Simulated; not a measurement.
# I(V) of Ni(111) / 6.5 Å vacuum / Ni(111)

Wanted: I(V), the biased transmission and the potential profile of Ni(111) / 6.5 Å vacuum / Ni(111).

Program: an electronic-structure code. Level of theory: plane-wave DFT, PBE, PAW files, collinear spin; density and current solved under bias between two reservoirs (Landauer), atoms on ideal sites. Results are calculated unless marked as measured.

## Step 1: Starting point

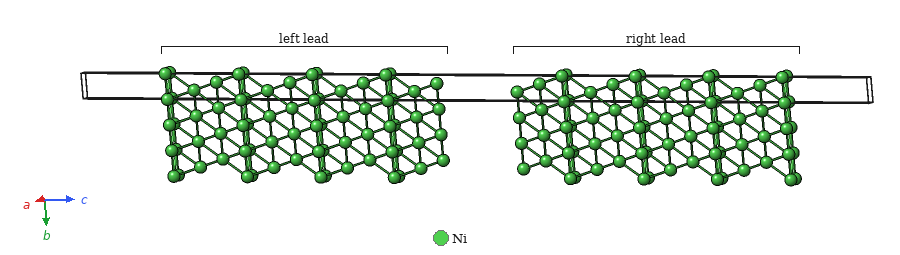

Start, viewed from the side, with the c axis across the page; nickel green. 1×4×1 cells are drawn. Some periodic images of atoms are drawn too.

The cell holds 24 atoms: 24 Ni. Its edges and angles: a = 2.492 Å, b = 2.492 Å, c = 65.261 Å, α = 90.0°, β = 90.0°, γ = 120.0°. It derives from Ni. Regions: left lead, 12 atoms (12 Ni); right lead, 12 atoms (12 Ni). Vacuum lies along c.

## Step 2: Parallel moments

The density is solved on a 9×9 mesh with one point along the slab's normal, since vacuum closes the cell; the transmission takes a finer 24×24 mesh, because tunnelling weighs small parts of the zone. The current is taken at 300 K, and the energy step of 0.036 eV resolves that Fermi function; the density is filled with the wider smearing of 0.1 eV, which the coarser mesh needs. The outer part of each lead acts as a reservoir.

input.yaml

```yaml
crystal:
  lattice:
    - [2.4918442969, 0.0, 0.0]
    - [-1.2459221485, 2.1580004634, 0.0]
    - [0.0, 0.0, 65.2608116697]
  atoms:
    - { symbol: Ni, position: [0.0, 0.0, 0.1072619206], spin: 1.0 }
    - { symbol: Ni, position: [0.3333333333, 0.6666666667, 0.1384380935], spin: 1.0 }
    - { symbol: Ni, position: [0.6666666667, 0.3333333333, 0.1696142664], spin: 1.0 }
    - { symbol: Ni, position: [0.0, 0.0, 0.2007904393], spin: 1.0 }
    - { symbol: Ni, position: [0.3333333333, 0.6666666667, 0.2319666122], spin: 1.0 }
    - { symbol: Ni, position: [0.6666666667, 0.3333333333, 0.2631427851], spin: 1.0 }
    - { symbol: Ni, position: [0.0, 0.0, 0.294318958], spin: 1.0 }
    - { symbol: Ni, position: [0.3333333333, 0.6666666667, 0.325495131], spin: 1.0 }
    - { symbol: Ni, position: [0.6666666667, 0.3333333333, 0.3566713039], spin: 1.0 }
    - { symbol: Ni, position: [0.0, 0.0, 0.3878474768], spin: 1.0 }
    - { symbol: Ni, position: [0.3333333333, 0.6666666667, 0.4190236497], spin: 1.0 }
    - { symbol: Ni, position: [0.6666666667, 0.3333333333, 0.4501998226], spin: 1.0 }
    - { symbol: Ni, position: [0.3333333333, 0.6666666667, 0.5498001774], spin: 1.0 }
    - { symbol: Ni, position: [0.6666666667, 0.3333333333, 0.5809763503], spin: 1.0 }
    - { symbol: Ni, position: [0.0, 0.0, 0.6121525232], spin: 1.0 }
    - { symbol: Ni, position: [0.3333333333, 0.6666666667, 0.6433286961], spin: 1.0 }
    - { symbol: Ni, position: [0.6666666667, 0.3333333333, 0.674504869], spin: 1.0 }
    - { symbol: Ni, position: [0.0, 0.0, 0.705681042], spin: 1.0 }
    - { symbol: Ni, position: [0.3333333333, 0.6666666667, 0.7368572149], spin: 1.0 }
    - { symbol: Ni, position: [0.6666666667, 0.3333333333, 0.7680333878], spin: 1.0 }
    - { symbol: Ni, position: [0.0, 0.0, 0.7992095607], spin: 1.0 }
    - { symbol: Ni, position: [0.3333333333, 0.6666666667, 0.8303857336], spin: 1.0 }
    - { symbol: Ni, position: [0.6666666667, 0.3333333333, 0.8615619065], spin: 1.0 }
    - { symbol: Ni, position: [0.0, 0.0, 0.8927380794], spin: 1.0 }
magnetization:
  spin_polarized: true
kpoints:
  mp_grid: { grid: [9, 9, 1] }
hamiltonian:
  xc: pbe
scf:
  occupations: { method: fermi_dirac, width: 0.1 }
  max_iter: 80
output:
  current_voltage:
    leads: [[5, 6], [17, 18]]
    bias: [0.2, 0.5, 1.0]
    kmesh: [24, 24]
    de: 0.036
    electrode_ends: [11, 12]
  write_potential: true
  write_density: true
  volumetric_format: npy
```

Run with:

```console
> dft run input.yaml --threads 4 --pin off --max-ram 15360MiB --backend cpu --events-out ev --progress --plain --runs-dir out
```

Numbers of over 12 decimals in the logs are rounded to 6 here.

What it wrote:

```text
Engine: dft, aarch64-unknown-linux-gnu
Pseudopotentials: kind: paw
Pseudopotential: Ni, paw, valence charge 18, recommended cutoff 420 eV (normal), Ni.paw
Functional definition: PBE
  parameter kappa = 0.804
  parameter beta = 0.066725
  exchange = pbe_x(kappa = kappa, mu = beta*pi^2/3)
  correlation = pbe_c(beta = beta)
Crystal: 24 atoms, lattice volume = 350.934 Å³
Basis set: ecut = 420 eV, 6621 PW (Γ)
Bands: 274, of which v1, the nominal top of the filled ones, is band 216 counted from 1 (215 counted from 0)
Symmetry: 12 space group operations
Space group: P-3m1 (ITA 164), of the structure as read, at distance tolerance 7.1e-5 Å
Magnetic group: BNS 164.85 (UNI 1315), of the structure as read, at distance tolerance 7.1e-5 Å
k-points: 12 of 81
Non-local potential: Ni, projectors of the file, l = 0: 3, l = 1: 2, l = 2: 3, l = 3: 1
PAW form: soft (Blöchl's): semilocal exchange-correlation on the pseudo side does not see the compensation charge
PAW one-centre angular grid: Ni, 590 points (default); XC on 64 Gauss nodes
Initial density: superposition of atomic densities (neutral atoms: chi_scale 0, normalization atom)
Starting moments: Σ|m| = 24 μB on 24 of 24 sites
Initial wavefunctions: pseudopotential atomic-orbital guess
Functional: x = pbe(κ = 0.804, μ = 0.219515), c = pbe(β = 0.066725)
SCF iter   1: F=—  HF=-140132.009474 eV  |F-HF|=—  |Δ(HF+E_count)|=         —  Δρ=4.11e-2 (↑2.63e-2 ↓4.11e-2)  dr2=2.08e1  dr2_m=4.17e-1  M=21.252 μB ∫|m|=22.538 μB  β_m=0.30  ethr=3.10e-3  ⟨swp⟩=6.1  Hψ=24395  notcnv=0  defer=583
Mixer restart at iter 1: flushing history
preconditioner: auto → LDOS  [metal: Δε(μ)=0.012 eV  Ē_g=8.631 eV  σ=0.100 eV  W_gap=0.03  n_scr=58 (ndim 8)  ℏωp=30.7 eV  f_vac=0.230  D(μ)=39.48/eV (n_scr^D=518)]
spin=Collinear: LDOS preconditioning applied to the charge; magnetization (m = ρ↑ − ρ↓) channel mixes plain (no charge-response kernel on spin).
SCF iter   2: F=—  HF=-140131.987908 eV  |F-HF|=—  |Δ(HF+E_count)|=   2.16e-2  Δρ=2.52e-2 (↑1.30e-2 ↓2.52e-2)  dr2=2.32e0  dr2_m=3.58e-1  M=18.722 μB ∫|m|=20.312 μB  β_m=0.28  ethr=3.10e-3  ⟨swp⟩=2.2  Hψ=10453  notcnv=0  defer=721
SCF iter   3: F=—  HF=-140138.274372 eV  |F-HF|=—  |Δ(HF+E_count)|=    6.29e0  Δρ=1.83e-2 (↑8.05e-3 ↓1.83e-2)  dr2=6.86e-1  dr2_m=3.76e-1  M=18.126 μB ∫|m|=19.856 μB  β_m=0.39  ethr=5.37e-4  ⟨swp⟩=2.4  Hψ=10279  notcnv=0  defer=725
SCF iter   4: F=—  HF=-140146.173852 eV  |F-HF|=—  |Δ(HF+E_count)|=    7.90e0  Δρ=2.25e-2 (↑6.01e-3 ↓2.25e-2)  dr2=9.64e-1  dr2_m=4.75e-1  M=16.475 μB ∫|m|=18.458 μB  β_m=0.81  ethr=1.59e-4  ⟨swp⟩=2.1  Hψ=9880  notcnv=0  defer=737
SCF iter   5: F=-140140.148309 eV  HF=-140149.504236 eV  |F-HF|=9.36e0  |Δ(HF+E_count)|=    3.33e0  Δρ=3.50e-2 (↑2.89e-2 ↓3.50e-2)  dr2=1.00e1  dr2_m=6.36e-2  M=17.706 μB ∫|m|=19.513 μB  β_m=0.09  ethr=1.59e-4  ⟨swp⟩=3.0  Hψ=13692  notcnv=0  defer=739  recentre
SCF iter   6: F=-140150.443312 eV  HF=-140147.023977 eV  |F-HF|=3.42e0  |Δ(HF+E_count)|=    2.48e0  Δρ=9.68e-3 (↑6.72e-3 ↓9.68e-3)  dr2=2.57e-1  dr2_m=1.86e-1  M=16.506 μB ∫|m|=18.464 μB  β_m=0.29  ethr=1.59e-4  ⟨swp⟩=2.7  Hψ=13737  notcnv=0  defer=747
SCF iter   7: F=-140151.199520 eV  HF=-140151.354584 eV  |F-HF|=1.55e-1  |Δ(HF+E_count)|=    4.33e0  Δρ=1.88e-3 (↑1.42e-3 ↓1.88e-3)  dr2=1.64e-1  dr2_m=2.26e-3  M=14.440 μB ∫|m|=16.673 μB  β_m=0.33  ethr=5.96e-5  ⟨swp⟩=3.1  Hψ=13700  notcnv=0  defer=747
SCF iter   8: F=-140151.335324 eV  HF=-140151.299789 eV  |F-HF|=3.55e-2  |Δ(HF+E_count)|=   5.48e-2  Δρ=1.75e-3 (↑1.16e-3 ↓1.75e-3)  dr2=1.64e-2  dr2_m=3.81e-3  M=14.153 μB ∫|m|=16.451 μB  β_m=0.39  ethr=3.80e-5  ⟨swp⟩=1.6  Hψ=7681  notcnv=0  defer=747
SCF iter   9: F=-140151.355705 eV  HF=-140151.354434 eV  |F-HF|=1.27e-3  |Δ(HF+E_count)|=   5.46e-2  Δρ=1.11e-3 (↑6.31e-4 ↓1.11e-3)  dr2=1.32e-3  dr2_m=2.26e-3  M=14.381 μB ∫|m|=16.634 μB  β_m=0.40  ethr=3.79e-6  ⟨swp⟩=3.1  Hψ=13069  notcnv=0  defer=752
SCF iter  10: F=-140151.356364 eV  HF=-140151.356248 eV  |F-HF|=1.16e-4  |Δ(HF+E_count)|=   1.81e-3  Δρ=3.58e-4 (↑3.58e-4 ↓3.44e-4)  dr2=9.00e-5  dr2_m=3.72e-4  M=14.350 μB ∫|m|=16.597 μB  β_m=0.62  ethr=3.05e-7  ⟨swp⟩=2.4  Hψ=10077  notcnv=0  defer=752
SCF iter  11: F=-140151.356321 eV  HF=-140151.356434 eV  |F-HF|=1.13e-4  |Δ(HF+E_count)|=   1.86e-4  Δρ=2.41e-4 (↑1.02e-4 ↓2.41e-4)  dr2=1.93e-4  dr2_m=5.75e-5  M=14.330 μB ∫|m|=16.569 μB  β_m=0.69  ethr=2.08e-8  ⟨swp⟩=2.9  Hψ=12776  notcnv=0  defer=753
SCF iter  12: F=-140151.356378 eV  HF=-140151.356454 eV  |F-HF|=7.61e-5  |Δ(HF+E_count)|=   2.03e-5  Δρ=1.54e-4 (↑7.26e-5 ↓1.54e-4)  dr2=9.97e-5  dr2_m=2.17e-5  M=14.338 μB ∫|m|=16.576 μB  β_m=0.62  ethr=2.08e-8  ⟨swp⟩=2.2  Hψ=11499  notcnv=0  defer=753
SCF iter  13: F=-140151.356423 eV  HF=-140151.356444 eV  |F-HF|=2.12e-5  |Δ(HF+E_count)|=   1.03e-5  Δρ=9.26e-5 (↑4.96e-5 ↓9.26e-5)  dr2=3.62e-5  dr2_m=1.28e-5  M=14.337 μB ∫|m|=16.575 μB  β_m=0.58  ethr=2.08e-8  ⟨swp⟩=2.0  Hψ=9222  notcnv=0  defer=753
SCF iter  14: F=-140151.356452 eV  HF=-140151.356453 eV  |F-HF|=1.10e-6  |Δ(HF+E_count)|=   8.51e-6  Δρ=3.61e-5 (↑9.67e-6 ↓3.61e-5)  dr2=4.75e-6  dr2_m=1.20e-6  M=14.335 μB ∫|m|=16.571 μB  β_m=0.66  ethr=8.38e-9  ⟨swp⟩=1.8  Hψ=7625  notcnv=0  defer=753
SCF iter  15: F=-140151.356454 eV  HF=-140151.356455 eV  |F-HF|=6.30e-7  |Δ(HF+E_count)|=   2.07e-6  Δρ=1.08e-5 (↑6.10e-6 ↓1.08e-5)  dr2=7.48e-7  dr2_m=8.83e-8  M=14.334 μB ∫|m|=16.570 μB  β_m=0.68  ethr=1.10e-9  ⟨swp⟩=2.5  Hψ=11417  notcnv=0  defer=753
SCF iter  16: F=-140151.356455 eV  HF=-140151.356455 eV  |F-HF|=1.96e-7  |Δ(HF+E_count)|=   1.35e-7  Δρ=9.43e-6 (↑5.54e-6 ↓9.43e-6)  dr2=3.97e-7  dr2_m=3.28e-8  M=14.333 μB ∫|m|=16.570 μB  β_m=0.67  ethr=1.73e-10  ⟨swp⟩=2.2  Hψ=9444  notcnv=0  defer=753
SCF iter  17: F=-140151.356455 eV  HF=-140151.356455 eV  |F-HF|=4.16e-8  |Δ(HF+E_count)|=   4.58e-8  Δρ=3.09e-6 (↑9.77e-7 ↓3.09e-6)  dr2=5.33e-8  dr2_m=1.01e-8  M=14.333 μB ∫|m|=16.570 μB  β_m=0.82  ethr=9.19e-11  ⟨swp⟩=2.0  Hψ=9222  notcnv=0  defer=753
SCF iter  18: F=-140151.356455 eV  HF=-140151.356455 eV  |F-HF|=1.59e-7  |Δ(HF+E_count)|=   2.00e-8  Δρ=3.75e-6 (↑2.06e-6 ↓3.75e-6)  dr2=1.60e-7  dr2_m=2.99e-9  M=14.333 μB ∫|m|=16.570 μB  β_m=0.61  ethr=1.23e-11  ⟨swp⟩=2.8  Hψ=12837  notcnv=0  defer=753
SCF iter  19: F=-140151.356455 eV  HF=-140151.356455 eV  |F-HF|=3.62e-8  |Δ(HF+E_count)|=   6.46e-9  Δρ=1.17e-6 (↑3.80e-7 ↓1.17e-6)  dr2=3.72e-8  dr2_m=6.53e-10  M=14.333 μB ∫|m|=16.570 μB  ethr=1.23e-11  ⟨swp⟩=12.4  Hψ=35269  notcnv=0
SCF 1 converged in 19 iterations: F = -140151.356455 eV  dr2 = 3.72e-8
  greatest PAW one-centre occupation: 1.001 electrons in one spin orbital (limit 2), on the Ni atom at site 12 (counted from 0), in its partial waves of l = 1
at 1 of the mixer's solves, the last at iteration 4, it left a direction of its history that read negative out of its fit and stepped the other way along it
bias +0 V, iteration  1: dr2 1.10e-1 eV, mean Fermi level 12.2612 eV
bias +0 V, iteration  2: dr2 4.30e-2 eV, mean Fermi level 12.2621 eV
bias +0 V, iteration  3: dr2 4.30e-3 eV, mean Fermi level 12.2599 eV
bias +0 V, iteration  4: dr2 1.19e-2 eV, mean Fermi level 12.2637 eV
bias +0 V, iteration  5: dr2 2.15e-2 eV, mean Fermi level 12.2605 eV
bias +0 V, iteration  6: dr2 9.67e-4 eV, mean Fermi level 12.2640 eV
bias +0 V, iteration  7: dr2 2.92e-4 eV, mean Fermi level 12.2619 eV
bias +0 V, iteration  8: dr2 7.49e-4 eV, mean Fermi level 12.2628 eV
bias +0 V, iteration  9: dr2 2.07e-4 eV, mean Fermi level 12.2616 eV
bias +0 V, iteration 10: dr2 5.73e-4 eV, mean Fermi level 12.2624 eV
bias +0 V, iteration 11: dr2 3.56e-4 eV, mean Fermi level 12.2616 eV
bias +0 V, iteration 12: dr2 4.76e-5 eV, mean Fermi level 12.2621 eV
bias +0 V, iteration 13: dr2 1.11e-5 eV, mean Fermi level 12.2617 eV
bias +0 V, iteration 14: dr2 1.66e-5 eV, mean Fermi level 12.2617 eV
bias +0 V, iteration 15: dr2 1.92e-5 eV, mean Fermi level 12.2617 eV
bias +0 V, iteration 16: dr2 3.76e-6 eV, mean Fermi level 12.2616 eV
bias +0 V, iteration 17: dr2 1.13e-6 eV, mean Fermi level 12.2618 eV
bias +0 V, iteration 18: dr2 4.66e-7 eV, mean Fermi level 12.2617 eV
bias +0 V, iteration 19: dr2 4.19e-7 eV, mean Fermi level 12.2617 eV
bias +0 V, iteration 20: dr2 2.67e-7 eV, mean Fermi level 12.2617 eV
bias +0 V, iteration 21: dr2 1.25e-7 eV, mean Fermi level 12.2617 eV
bias +0 V, iteration 22: dr2 3.18e-8 eV, mean Fermi level 12.2617 eV
bias +0.2 V, iteration  1: dr2 5.50e2 eV, mean Fermi level 12.2595 eV
bias +0.2 V, iteration  2: dr2 3.37e2 eV, mean Fermi level 12.2611 eV
bias +0.2 V, iteration  3: dr2 5.34e0 eV, mean Fermi level 12.2598 eV
bias +0.2 V, iteration  4: dr2 1.68e0 eV, mean Fermi level 12.2553 eV
bias +0.2 V, iteration  5: dr2 1.45e0 eV, mean Fermi level 12.2663 eV
bias +0.2 V, iteration  6: dr2 6.36e-1 eV, mean Fermi level 12.2622 eV
bias +0.2 V, iteration  7: dr2 2.11e-2 eV, mean Fermi level 12.2623 eV
bias +0.2 V, iteration  8: dr2 1.14e-1 eV, mean Fermi level 12.2604 eV
bias +0.2 V, iteration  9: dr2 1.13e-2 eV, mean Fermi level 12.2643 eV
bias +0.2 V, iteration 10: dr2 3.56e-3 eV, mean Fermi level 12.2608 eV
bias +0.2 V, iteration 11: dr2 1.93e-3 eV, mean Fermi level 12.2616 eV
bias +0.2 V, iteration 12: dr2 7.50e-4 eV, mean Fermi level 12.2611 eV
bias +0.2 V, iteration 13: dr2 1.17e-3 eV, mean Fermi level 12.2615 eV
bias +0.2 V, iteration 14: dr2 1.12e-3 eV, mean Fermi level 12.2617 eV
bias +0.2 V, iteration 15: dr2 7.50e-4 eV, mean Fermi level 12.2615 eV
bias +0.2 V, iteration 16: dr2 1.08e-4 eV, mean Fermi level 12.2617 eV
bias +0.2 V, iteration 17: dr2 4.07e-5 eV, mean Fermi level 12.2616 eV
bias +0.2 V, iteration 18: dr2 9.91e-5 eV, mean Fermi level 12.2617 eV
[...]
bias +1 V, iteration  5: dr2 8.01e-5 eV, mean Fermi level 12.2610 eV
bias +1 V, iteration  6: dr2 1.28e-4 eV, mean Fermi level 12.2611 eV
bias +1 V, iteration  7: dr2 4.23e-6 eV, mean Fermi level 12.2610 eV
bias +1 V, iteration  8: dr2 1.04e-5 eV, mean Fermi level 12.2610 eV
bias +1 V, iteration  9: dr2 5.44e-6 eV, mean Fermi level 12.2610 eV
bias +1 V, iteration 10: dr2 5.33e-6 eV, mean Fermi level 12.2610 eV
bias +1 V, iteration 11: dr2 6.15e-6 eV, mean Fermi level 12.2610 eV
bias +1 V, iteration 12: dr2 2.76e-6 eV, mean Fermi level 12.2610 eV
bias +1 V, iteration 13: dr2 1.72e-7 eV, mean Fermi level 12.2610 eV
bias +1 V, iteration 14: dr2 4.54e-7 eV, mean Fermi level 12.2610 eV
bias +1 V, iteration 15: dr2 1.20e-7 eV, mean Fermi level 12.2610 eV
bias +1 V, iteration 16: dr2 7.07e-8 eV, mean Fermi level 12.2610 eV
transmission: 422 of 4148 steps passed
transmission: 830 of 4148 steps passed
[...]
transmission: 4148 of 4148 steps passed
WARN: The output density's exchange-correlation potential varies sharply where the density is thin. Do not read a vacuum level from v_tot or v_xc, or from such a field of the output density. On a cell that repeats whose density bears no net charge and no dipole along the vacuum's axis use v_es (v_loc + v_h of the components); under efield.dipole_correction with no amplitude use v_es + v_field, which holds any externa [...]
SCF converged after 19 iterations
Magnetization: 14.3332 μB (223.1666 up, 208.8334 down)
Absolute magnetization: 16.5884 μB (∫|ρ↑−ρ↓|, with the PAW one-centre terms)
Spin contamination: 0.1785 ħ² per cell (⟨S²⟩ above its minimum at these occupations)
Per-site moments (μB) at R_I (Å): [(0.675081, 1.027886), (0.668675, 1.027886), (0.626915, 1.027886), (0.612665, 1.027886), (0.615714, 1.027886), (0.618299, 1.027886), (0.618313, 1.027886), (0.615735, 1.027886), (0.612651, 1.027886), (0.626842, 1.027886), (0.668552, 1.027886), (0.674852, 1.027886), (0.674852, 1.027886), (0.668552, 1.027886), (0.626842, 1.027886), (0.612651, 1.027886), (0.615735, 1.027886), (0.618313, 1.027886), (0.618299, 1.027886), (0.615714, 1.027886), (0.612665, 1.027886), (0.626915, 1.027886), (0.668675, 1.027886), (0.675081, 1.027886)]
Free energy (F): -140151.356455 eV
Harris-Foulkes:  -140151.356455 eV  (|F-HF|=3.62e-8)
Internal energy: -140150.016784 eV  (E = F + TS)
E sigma→0 (E₀):  -140150.686619 eV
Entropy (-TS):   -1.339671 eV (-55.820 meV/atom)
Fermi energy:    12.259464 eV
--- Per-component energies (eV) ---
  E_band       = -9343.979192
  E_kinetic    = 6763.864045
  E_local      = -971006.280090  (includes V_loc(G=0)·N_el)
  E_nonlocal   = 15266.522613
  E_hartree    = 477433.940577
  E_xc         = -2027.859685
  E_vxc        = -2614.268504  (∫ρ·V_xc dr)
  E_paw        = -39122.323315  (= ΣΔE_a)
  E_vpaw       = -12621.636636  (= ΣTr[D̂ρ^β])
  E_aug_tail   = 0.013237  (compensation charges beyond the density's cutoff)
  E_ewald      = 372542.105834
  E_smearing   = -1.339671  (= −TS)
  E_closure    = -0.000000  (closes the sum)
  Σ components = -140151.356455   (vs F -140151.356455, Δ=0.00e0)
--- Band table (eV; the first three rows and the last of 24) ---
  k-point 0 ↑: bands = [... 212 lower, 11.2332, 11.2332, 11.2332, 11.2332, 11.3673, 11.3673, 11.3673, 11.3673, ... 54 higher]
  k-point 1 ↑: bands = [... 212 lower, 11.1696, 11.1696, 11.1705, 11.1740, 11.2604, 11.2604, 11.3463, 11.3502, ... 54 higher]
  k-point 2 ↑: bands = [... 212 lower, 11.2470, 11.2470, 11.3173, 11.3173, 11.4085, 11.4085, 11.4325, 11.4357, ... 54 higher]
  k-point 11 ↓: bands = [... 212 lower, 12.3804, 12.3804, 12.3855, 12.3855, 17.2020, 17.2020, 17.2061, 17.2061, ... 54 higher]
--- Current–voltage curve ---
  leads      : [5, 6] from 7.00 to 29.38 and [17, 18] from 35.88 to 58.26 Å, reservoirs outside 21.24 and 44.02
  electrodes : end at 29.38 and 35.88 Å
  density    : 291 bands, filled at a thermal energy of 1.000e-1 eV; current at 300 K
  bias (V)   current (A)   every other point   every other energy   edges, levels   drop (V)   electrons moved   misfit (meV)   iterations
        +0      0.0000e0            0.0000e0             0.0000e0        0.0000e0     +0.000            0.00e0           20.6   22
      +0.2     2.3611e-8           2.0346e-8            2.3609e-8      1.8976e-10     +0.200           1.57e-3           20.7   26
      +0.5     7.2755e-8           5.5192e-8            7.2823e-8       1.1293e-9     +0.499           4.26e-3           20.7   23
        +1     1.5675e-7           1.6004e-7            1.5662e-7       3.7381e-9     +0.999           8.63e-3           20.9   16
  At 0 V the conductance is 1.2351e-7 S, 2.2968e12 S/m².
```

Run time: 32 min. Hardware: 4 threads of Arm Neoverse V2, shared host; peak memory 4 GiB.

In the SCF lines HF is the Harris–Foulkes energy and dr2 the Hartree energy of the density residual, in eV; the loop may stop once dr2 is under the threshold and the program's other checks hold. Hψ counts applications of the Hamiltonian.

This step gave:

```yaml
free_energy: -140151.3565 eV
energy_at_zero_smearing: -140150.6866 eV
fermi_energy: 12.26 eV
magnetization: 14.33 μB
absolute_magnetization: 16.59 μB
conductance_at_0_v: 2.30e12 S/m²
conductance_at_0_v_per_cell: 0.001594 G₀
current_at_0p2_v: 2.36e-8 A
voltage_drop_at_0p2_v: 0.1996 V
current_at_0p5_v: 7.28e-8 A
voltage_drop_at_0p5_v: 0.4995 V
current_at_1_v: 1.57e-7 A
voltage_drop_at_1_v: 0.9987 V
cell_area: 5.377 Å²
i_v_at_the_lowest_positive_bias_per_cell: 0.001524 G₀
```

Cell area 5.377 Å². Table of current through one cell by bias:

```tsv
bias (V)	I (nA)	current ampere up (nA)	current_ampere down (nA)
0.000	0	0	0
0.200	23.6	11.6	12.0
0.500	72.8	25.7	47.1
1.000	157	52.4	104
```

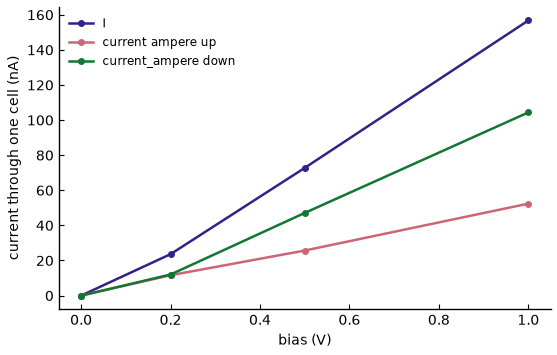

Current through one cell against bias.

Curves for up to five of the biases; the window between the two Fermi levels is ±V/2. Table of transmission per spin, zone mean, spin up by energy, zero at the mean Fermi level; read off at these points:

```tsv
energy (eV)	0 V	0.2 V	0.5 V	1 V
-0.70	-	-	-	0.00166
-0.60	-	-	-	0.00226
-0.50	-	-	8.8e-4	9.9e-4
-0.40	-	-	8.4e-4	0.00120
-0.36	-	8.2e-4	8.5e-4	0.00399
-0.30	-	9.1e-4	9.2e-4	8.8e-4
-0.20	0.00111	0.00110	0.00109	9.6e-4
-0.10	0.00135	0.00134	0.00116	0.00102
0.00	0.00166	0.00162	0.00116	0.00122
0.10	0.00198	0.00140	0.00142	0.00150
0.20	0.00172	0.00173	0.00177	0.00142
0.30	-	0.00217	0.00227	0.00172
0.36	-	0.00253	0.00262	0.00140
0.40	-	-	0.00218	0.00151
0.50	-	-	0.00264	0.00186
0.60	-	-	-	0.00236
0.70	-	-	-	0.00323
0.76	-	-	-	0.00385
```

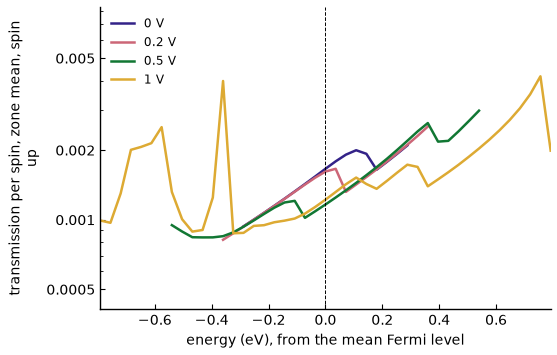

Transmission per spin, zone mean, spin up against energy.

(Continued in part 2 of 2.)

[Logs are printed without paths, hosts, clocks, repeated set-up lines and the standing remarks that a program may print on its own settings, such as how far it seeks lower states.]

[Hosts, paths, dates, database ids (printed as entryN), source tags and the programs' standing remarks are cut or masked in the printed files.]
